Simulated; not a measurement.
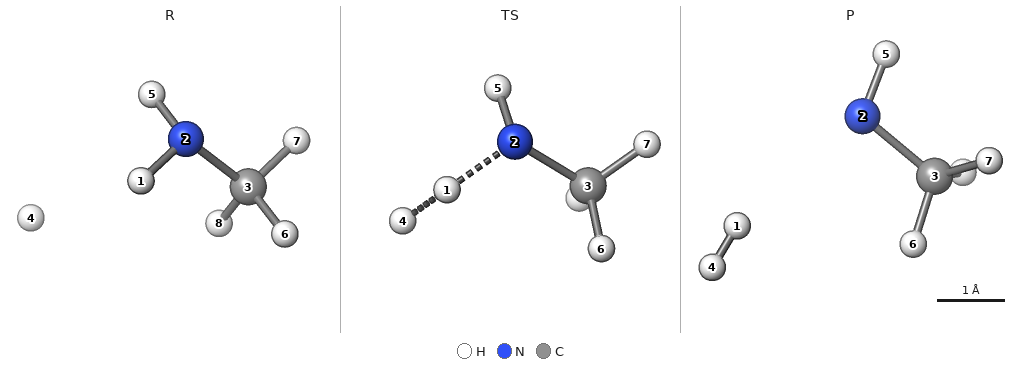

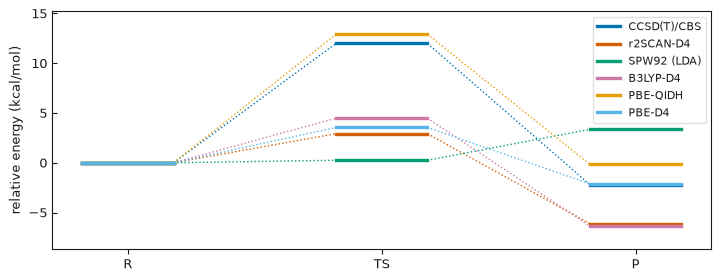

A reaction step of CH6N (multiplicity 2), with its energy diagram. Style: ball-and-stick. Shown face on. Dashed sticks mark bonds that form or break.

Stationary points at PBE0-D4/def2-TZVP, single-point energies with CCSD(T)/CBS, r2SCAN-D4, SPW92 (LDA), B3LYP-D4, PBE-QIDH, PBE-D4 (def2-TZVPP where no basis is named). The energies are electronic, without zero-point or thermal terms, and both ends are the minima reached downhill from the saddle, with any fragments still in contact. CCSD(T)/CBS stands for a frozen-core estimate: MP2 correlation extrapolated from def2-TZVPP and def2-QZVPP, CCSD(T) minus MP2 from the smaller set.

Question: Describe the step and its energetics.

Answer: Counted by bonded pieces, R holds CH₅N + H and P holds CH₄N + H₂. From R over the saddle to P, a bond forms: H1–H4 (3.03 → 0.92 → 0.75 Å). A bond breaks: H1–N2 (1.01 → 1.27 → 2.59 Å). The saddle has one imaginary mode, 1317i cm⁻¹. With CCSD(T)/CBS the barrier is 12.0 kcal/mol from R and 14.2 kcal/mol from P, and P lies 2.2 kcal/mol below R.

```tsv
level	barrier from R (kcal/mol)	barrier from P (kcal/mol)	P less R (kcal/mol)
CCSD(T)/CBS	12.0	14.2	−2.2
r2SCAN-D4	2.9	9.0	−6.1
SPW92 (LDA)	0.3	−3.1	3.4
B3LYP-D4	4.5	10.8	−6.4
PBE-QIDH	12.9	13.1	−0.2
PBE-D4	3.6	5.7	−2.1
```

Against CCSD(T)/CBS, PBE-QIDH comes closest on the barrier from R (+0.9 kcal/mol) and SPW92 (LDA) misses most (−11.7 kcal/mol).

Limits of the set-up: the start holds two separate molecules, 2.9 Å apart at their closest, whose relative position is a soft coordinate.

Time and hardware: 18 of the runs behind this (inputs of 8 atoms) needed 0.85 to 48 s of wall time each (median 2.7 s), on 2 threads of Arm Neoverse V1. For example: PBE-D4/def2-TZVPP (3 runs), 1.4 to 1.9 s each; B3LYP-D4/def2-TZVPP (3 runs), 1.9 to 2.5 s each; r2SCAN-D4/def2-TZVPP (3 runs), 2.9 to 3.2 s each; PBE0-D4/def2-TZVP vibrational analysis (3 runs), 42 to 48 s each. Each time covers all that its run computed. The hosts were shared, so the times are rough. The program was a development build.
